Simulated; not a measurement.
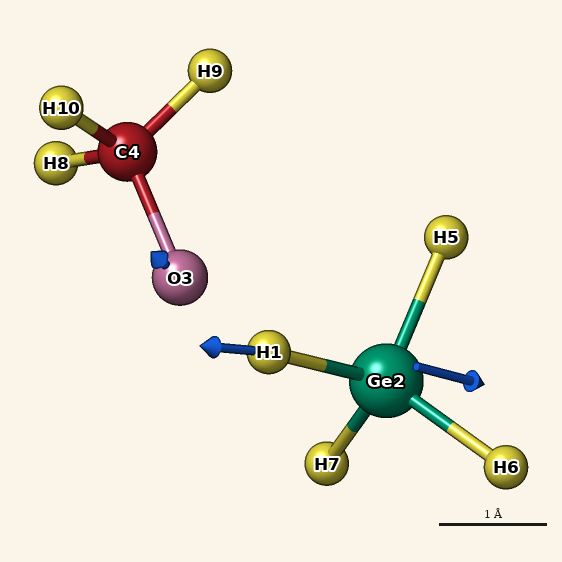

Arrows show the forces on the atoms, 1 Å of arrow for 1 eV/Å; forces under a tenth of the largest aren't drawn. State: neutral, doublet. Level of theory: PBE0-D4/def2-SVP.

On which atom is the force largest, and how large is it?

On Ge2: 0.91 eV/Å.

Which bond do the forces act along most?

H1–Ge2, now 1.533 Å: the forces push its atoms apart, so a first step downhill lengthens it.

List the force components in the frame of the picture (x right, y up, z towards the viewer), in eV/Å.

| atom | Fx | Fy | Fz |
| --- | --- | --- | --- |
| H1 | −0.51 | 0.05 | 0.42 |
| Ge2 | 0.65 | −0.17 | −0.62 |
| O3 | −0.15 | 0.13 | 0.18 |
| C4 | 0.01 | −0.02 | −0.01 |
| H5 | 0.00 | −0.01 | 0.00 |
| H6 | 0.00 | 0.01 | 0.00 |
| H7 | 0.00 | 0.01 | 0.01 |
| H8 | 0.00 | 0.00 | 0.00 |
| H9 | 0.00 | 0.00 | 0.00 |
| H10 | 0.00 | 0.00 | 0.01 |

Cost: the PBE0-D4/def2-SVP run behind this (10 atoms in its input) needed 1.7 min on 8 threads of Intel Xeon at 2.5 GHz. Launch command: `dft run in.yaml --threads 8 --pin off --events-out ev --progress --plain --max-ram 19148MiB`. The host was shared, and the program was a development build.
